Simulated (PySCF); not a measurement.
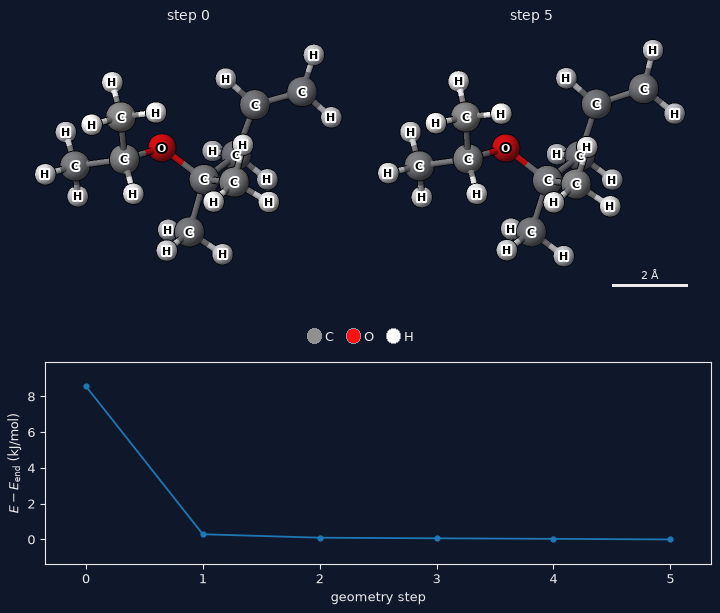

First and last geometry of a relaxation of C₉H₁₈O, with the history of the run. The picture is a ball-and-stick view, seen at a tilt.

The start comes from GFN2-xTB.

The calculation used PBE0-D3(BJ)/def2-SVP geometry optimisation, gas phase in PySCF. 

Read the history and describe the run.

Answer. It converged. After 5 geometry steps the energy has fallen by 8.57 kJ/mol. The atom that moves furthest after the best rigid fit is an H atom (0.17 Å). By element the largest moves are H 0.17 Å, C 0.09 Å, O 0.03 Å. Near-neighbour distances that change, for instance: C–H 1.077 → 1.093 Å, C–C 1.319 → 1.334 Å, C–C 1.530 → 1.520 Å, C–H 1.097 → 1.105 Å. The run took about 7 core-minutes on a shared host.

```csv
step,"E − E(0), kJ/mol"
0,0.00
1,-8.28
2,-8.47
3,-8.51
4,-8.54
5,-8.57
```
